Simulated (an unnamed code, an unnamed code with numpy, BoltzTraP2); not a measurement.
## RbCuCl2 (invented, CuAu-ordered zincblende type): Seebeck coefficient, 600 K against p-type doping, fitted and tested on a withheld row

System: RbCuCl2 (invented, CuAu-ordered zincblende type), 1 Rb, 1 Cu and 2 Cl in the cell, space group P-4m2. Cell as run: a = 4.258, b = 4.258, c = 6.403 Å, angles 90.0, 90.0, 90.0°, 4 atoms. From the study “RbCuCl2 (invented, CuAu-ordered zincblende type): band edges, effective masses and transport”.

Method: DFT PBEsol, scalar-relativistic, plane waves, PAW (unnamed code). Settings shared by all rows: cutoff 420 eV. Semilocal functionals usually give gaps that are too small, and light masses that are too light along with them. Spin–orbit coupling is left out, which can shift and split bands of the heavier elements. The structure was built on a prototype and is not known to exist; its stability against other structures was not tested.

Boltzmann transport in rigid bands with a constant relaxation time, without phonon drag. Mean of the diagonal.

Results; the value marked ? is withheld:

```tsv
p-type doping (cm⁻³)	Seebeck coefficient, 600 K (μV/K)
1.000e17	711.1
1.000e18	848.4
3.000e18	758.5
1.000e19	655.3
3.000e19	560.7
1.000e20	456.9
3.000e20	?
1.000e21	257.6
```

**Question.** Choose a law, fit it, and give the withheld Seebeck coefficient, 600 K (p-type doping = 3.000e20 cm⁻³).

**Law.** For a non-degenerate semiconductor the Seebeck coefficient moves by (k/e) ln 10 = 198 μV/K for each decade of carriers, a straight line in log10 n. Only rows with |S| over 200 μV/K (a picked bound, near the onset of degeneracy) and past any maximum of |S| are used. In symbols, S = c0 + c1 log10 n, with Seebeck coefficient, 600 K in μV/K.

**Fit.** Least squares on 5 rows: the means are 19.5908 for log10 n and 537.8 for the value; the sums about the means are Sxx = 3.75583 and Sxy = -745.803. So c1 = Sxy/Sxx = -198.572 and c0 = 537.8 − c1 × 19.5908 = 4427.98.

```tsv
p-type doping (cm⁻³)	log10 n	computed	fit	computed − fit
3.000e18	18.477	758.5	758.97	-0.47
1.000e19	19	655.3	655.11	0.19
3.000e19	19.477	560.7	560.39	0.31
1.000e20	20	456.9	456.54	0.36
1.000e21	21	257.6	257.97	-0.37
```

The slope is -199 μV/K a decade, 100 % of the non-degenerate 198.

**Prediction.** At p-type doping = 3.000e20 cm⁻³, log10 n = 20.477, so the law predicts 361.82 μV/K. The computed value is 362.0 μV/K, 0.18 above the prediction (under 0.1 % of it). The row lies between fitted rows, so this is an interpolation. The miss is smaller than the rms residual of the fit, 0.35.

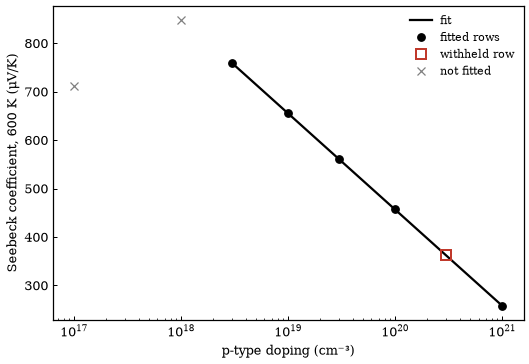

The rows, the fitted law and the withheld row.

Measured cost of this study's runs, whether or not they are used above (unnamed code, PBEsol, RbCuCl2, 4 atoms, cutoff 420 eV), all on 2 threads of AMD EPYC 9R45 (Zen 5), shared host:

| run | k-mesh | dense mesh | runs | wall time |
| --- | --- | --- | --- | --- |
| SCF | 4×4×4 | – | 1 | 1.2 s |
| cell relaxation | 4×4×4 | – | 1 | 8.8 s |
| cell relaxation | 6×6×4 | – | 2 | 6.9 to 11 s each |
| SCF, dense-mesh levels and bands, from a saved state | 6×6×4 | 14×14×10 | 1 | 11 s |
| SCF and states at listed k-points, from a saved state | 6×6×4 | – | 2 | 2.3 to 8.2 s each |

[Launcher and loader lines and one remark on files are left out of these logs.]

[Logs are printed without paths, hosts, clocks, repeated set-up lines and the standing remarks that a program may print on its own settings, such as how far it seeks lower states.]

[Hosts, paths, dates, database ids (printed as entryN), source tags and the programs' standing remarks are cut or masked in the printed files.]
